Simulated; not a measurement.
# Layer-resolved density of states of six layers of 2H-MoS₂

The density of states of six layers of 2H-MoS₂, projected onto the atoms of each layer (PBE-D3(BJ), 18 × 18 k-points in the plane). Symbols along the top name the layers, the dashed line is the valence edge. The brightest or darkest 1 % of values share one colour.

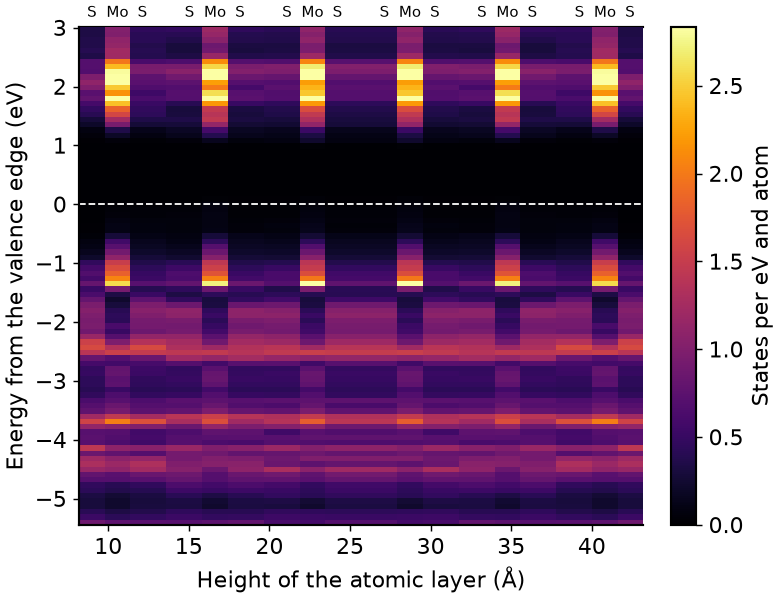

On this mesh of k-points the gap is 0.85 eV, and no layer has states in it. In the top 1 eV of the valence band six of the Mo layers have the most states per atom (0.46 per eV), in the lowest 1 eV of the conduction band six of the Mo layers (1.06). Only some of the empty bands were computed, so the map stops below the last of them and may lack states near its top.

Run time: 2.2 min on 4 threads of Arm Neoverse V1, shared host (SCF, bands and DOS, PBE-D3(BJ), MoS2, 18 atoms, k-mesh 18×18×1, cutoff 420 eV).
